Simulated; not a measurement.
```yaml
crystal:
  lattice:
    - [6.38056, 0.00000, 0.00000]
    - [-3.19028, 5.52573, 0.00000]
    - [0.00000, 0.00000, 20.52753]
  atoms:
    - { symbol: V, position: [0.33333, 0.16667, 0.16667] }
    - { symbol: V, position: [0.00000, 0.50000, 0.50000] }
    - { symbol: V, position: [0.66667, 0.83333, 0.83333] }
    - { symbol: V, position: [0.83333, 0.16667, 0.16667] }
    - { symbol: V, position: [0.50000, 0.50000, 0.50000] }
    - { symbol: V, position: [0.16667, 0.83333, 0.83333] }
    - { symbol: V, position: [0.83333, 0.66667, 0.16667] }
    - { symbol: V, position: [0.50000, 0.00000, 0.50000] }
    - { symbol: V, position: [0.16667, 0.33333, 0.83333] }
    - { symbol: Mo, position: [0.33333, 0.66667, 0.16667] }
    - { symbol: Mo, position: [0.00000, 0.00000, 0.50000] }
    - { symbol: Mo, position: [0.66667, 0.33333, 0.83333] }
    - { symbol: S, position: [0.50385, 0.49615, 0.23991] }
    - { symbol: S, position: [0.17052, 0.82948, 0.57324] }
    - { symbol: S, position: [0.83719, 0.16281, 0.90658] }
    - { symbol: S, position: [0.50385, 0.00771, 0.23991] }
    - { symbol: S, position: [0.17052, 0.34104, 0.57324] }
    - { symbol: S, position: [0.83719, 0.67437, 0.90658] }
    - { symbol: S, position: [0.99229, 0.49615, 0.23991] }
    - { symbol: S, position: [0.65896, 0.82948, 0.57324] }
    - { symbol: S, position: [0.32563, 0.16281, 0.90658] }
    - { symbol: S, position: [0.00000, 0.00000, 0.23799] }
    - { symbol: S, position: [0.66667, 0.33333, 0.57133] }
    - { symbol: S, position: [0.33333, 0.66667, 0.90466] }
    - { symbol: S, position: [0.16281, 0.83719, 0.09342] }
    - { symbol: S, position: [0.82948, 0.17052, 0.42676] }
    - { symbol: S, position: [0.49615, 0.50385, 0.76009] }
    - { symbol: S, position: [0.16281, 0.32563, 0.09342] }
    - { symbol: S, position: [0.82948, 0.65896, 0.42676] }
    - { symbol: S, position: [0.49615, 0.99229, 0.76009] }
    - { symbol: S, position: [0.67437, 0.83719, 0.09342] }
    - { symbol: S, position: [0.34104, 0.17052, 0.42676] }
    - { symbol: S, position: [0.00771, 0.50385, 0.76009] }
    - { symbol: S, position: [0.66667, 0.33333, 0.09534] }
    - { symbol: S, position: [0.33333, 0.66667, 0.42867] }
    - { symbol: S, position: [0.00000, 0.00000, 0.76201] }
```

Space group R-3m; a structure generated by program, which may or may not match a known phase; spin-polarised.

Theory: DFT PBE, scalar-relativistic, plane waves, PAW.

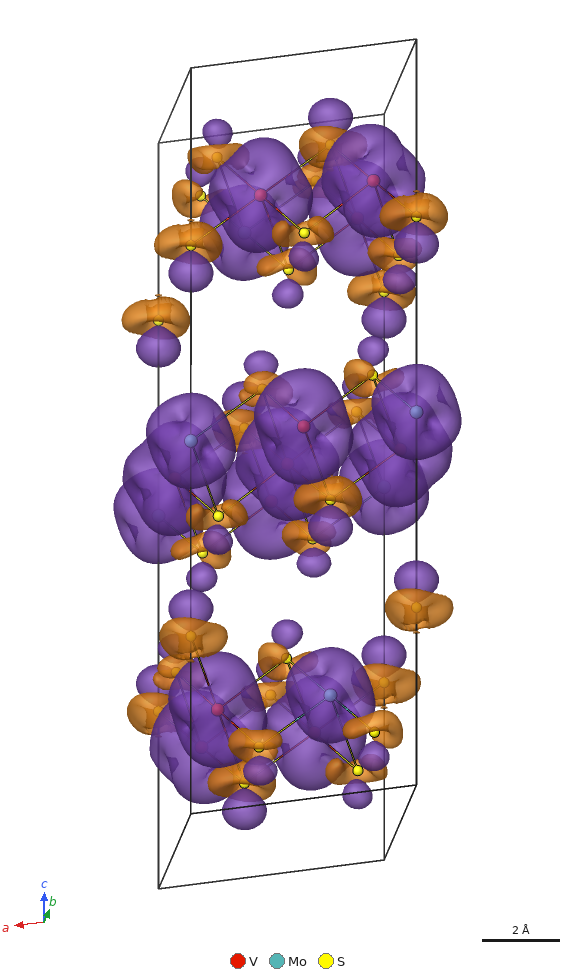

V$_{3}$MoS$_{8}$. Isosurfaces of the magnetisation density (up minus down) at +0.006 (orange) and −0.006 e/Å³ (purple), seen at an oblique angle. Sticks mark near contacts.

In a PAW calculation such maps are meaningful between the atoms, not at the nuclei.

### Describe the spin distribution.

The largest spin moments sit on V: −0.3 μB (×9) in one cell of 36 atoms, with smaller moments on other sites: Mo (up to −0.09 μB): parallel main moments (a ferromagnetic arrangement) in this solution. The cell of the calculation (12 atoms) carries 1.3 μB of net spin moment.

Cost: the PBE cell relaxation behind this (12 atoms in its input) took 58 s (wall time) on 4 threads of Arm Neoverse V2, with a peak memory of 1.3 GiB. Command: `dft run input.yaml --threads 4 --pin off --max-ram 8192MiB --backend cpu --events-out ev --progress --plain --runs-dir out`. The host was shared, and the program was a development build.
